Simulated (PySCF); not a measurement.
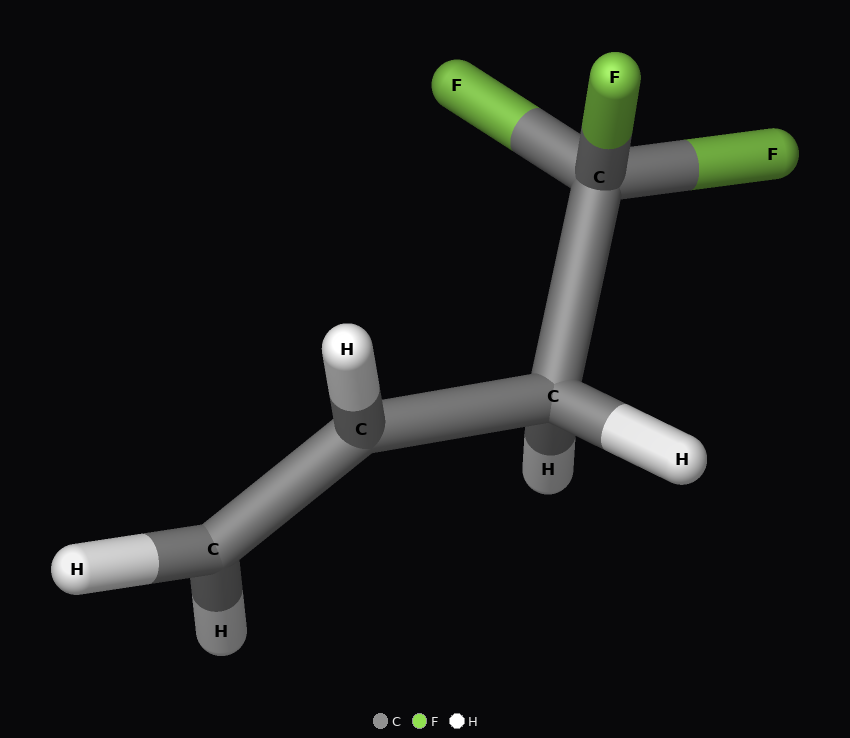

The picture shows a molecular structure as a stick model.

The computed structure is the end point of a PBE0-D3(BJ)/def2-SVP optimisation. No frequency run is at hand to confirm it as a minimum.

**Which formula does it have?**

C4H5F3, 12 atoms: 4 carbon, 5 hydrogen and 3 fluorine.

**Count the bonded pairs by element.**

5 C–H, 3 C–C, 3 C–F.

**Describe its rings.**

It has no ring.

The PBE0-D3(BJ)/def2-SVP geometry optimisation behind this (12 atoms in its input) took 35 s of wall time on one thread of Arm Neoverse V2, with a peak memory of 0.52 GiB. The host was shared with other jobs, which can slow a run.
